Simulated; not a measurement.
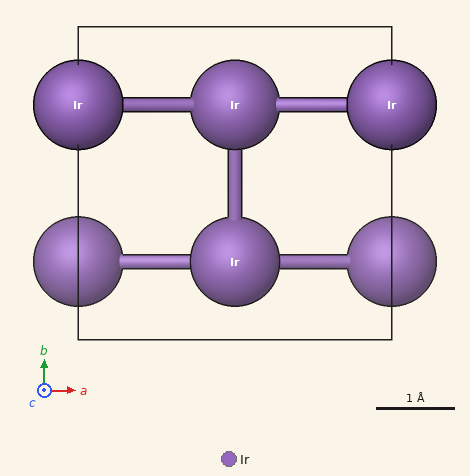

Figure 1. The starting structure (ball-and-stick view of the cell 2 times as large as that of the calculation, set on its symmetry axes, along the c axis). An atom can appear more than once, as a periodic image.

Run report: Ir, geometry relaxation

The run: geometry relaxation of Ir (I4₁/amd, 2 atoms in the cell). Method and program: DFT, PBE, all-electron LAPW, scalar-relativistic.

It belongs to a series of runs on one base structure; here: beta_tin relaxed under pressure, LAPW.

### Input file
```yaml
crystal:
  lattice:
    - [-2.023139436, 2.023139436, 1.1090774168]
    - [2.023139436, -2.023139436, 1.1090774168]
    - [2.023139436, 2.023139436, -1.1090774168]
  atoms:
    - { symbol: Ir, position: [-0.375, -0.125, -0.25] }
    - { symbol: Ir, position: [0.375, 0.125, 0.25] }
kpoints:
  mp_grid: { grid: [20, 20, 20] }
scf:
  occupations: { method: fermi_dirac, width: 0.05 }
hamiltonian:
  xc: pbe
  pseudopotentials: { kind: all_electron, lapw: { basis_error: 0.0005 } }
output:
  forces: true
  stress: true
  eigenvalues: true
relax:
  f_tol: 0.005
  max_steps: 12
  cell: { p_target: 630.0, stress_tol: 0.315 }
```

Hardware: 1 thread of Arm Neoverse V2, 112 GiB of memory available, shared host.

Run as:
```bash
dft run input.yaml --threads 1 --pin off --max-ram 3584MiB --backend cpu --events-out ev --progress --plain --runs-dir out
```

### The program's output
```
The last accepted step is kept in [file] (removed where the run ends without a failure and the disk answers)
LAPW: plane waves up to 12.916 Å⁻¹, error target 5.0e-4 eV per atom; small_component_spin mean_spin; Ir in spheres of 1.017 Å, 49 of its electrons in bands, Dirac shells [] (how accurate: hamiltonian.pseudopotentials.lapw.basis_error, Limitations)
Engine: dft, aarch64-unknown-linux-gnu
Pseudopotentials: kind: all_electron
Pseudopotential: Ir, LAPW, valence charge 49, lapw/all_electron/scalar/gaussian/Ir, Koelling and Harmon's equation, gaussian nucleus
Functional definition: PBE
  parameter kappa = 0.804
  parameter beta = 0.06672455060314922
  exchange = pbe_x(kappa = kappa, mu = beta*pi^2/3)
  correlation = pbe_c(beta = beta)
Error: memory limit exceeded: the `scf loop` phase needs 3.56 GiB against the run's memory maximum of 3.50 GiB; largest carriers: full-potential states 1.25 GiB, full-potential basis 1.24 GiB, wavefunctions 0.65 GiB, unmodelled-tail allowance 0.28 GiB, density mixer 0.04 GiB; a smaller basis.ecutwfc or, where none is typed, a larger hamiltonian.pseudopotentials.lapw.basis_error lowers the `full-potential` rows, and so do fewer k-points and bands; wavefunction blocks cannot be spilled: the run varies the cell
with nothing else changed it takes a maximum of at least 3.57 GiB, with nothing to spare, and 3.92 GiB leaves up to a tenth: --max-ram 3.92GiB where that set the maximum, else more of the term that did, and with no share typed, where 3.92 GiB is over 0.88 of the host's memory or its container's limit, a share of 0.88 or more that holds the maximum too (--max-ram-frac F), where one does; The budget is ten elevenths of this run's memory maximum, which was set by `override`, `--max-ram`. Only more of that lifts it, as far as the next of its terms, where there is one: `probe`, the memory found free on the host or within its container's limit (plus what this process already holds); `hard-limit-fraction`, `--max-ram-frac`'s share of the host's memory or its container's limit, at most the whole. Or run on fewer --threads (every phase holds memory for each worker), or reduce the deck (k-points, bands, cutoff, basis.xc_grid; a resume cannot: its deck is fixed); --dry-run prints the memory plan (there is none under scf.eigensolver.kind: dense, nor of a phonons: deck that is refused for the q-mesh of its integrals; under relax.cell it leaves out what runs after the relaxation; the manual's page Python interface lists what else it leaves out, under The engine at run.memory_plan())
```

### What the run reported

```tsv
quantity	value
outcome	refused by the program
space group (tolerance 0.01 Å)	I4₁/amd (141)
```

The program refused the input: “memory limit exceeded: the `scf loop` phase needs 3.56 GiB against the run's memory maximum of 3.50 GiB; largest carriers: full-potential states 1.25 GiB, full-potential basis 1.24 GiB, wavefunctions 0.65 GiB, unmodelled-tail allowance 0.28 GiB, density mixer 0.04 GiB …”

Time and hardware: the run behind this (2 atoms in its input) lasted 1.9 s of wall time on one thread of Arm Neoverse V2. The machine was shared, so the time is rough. The program was a development build.
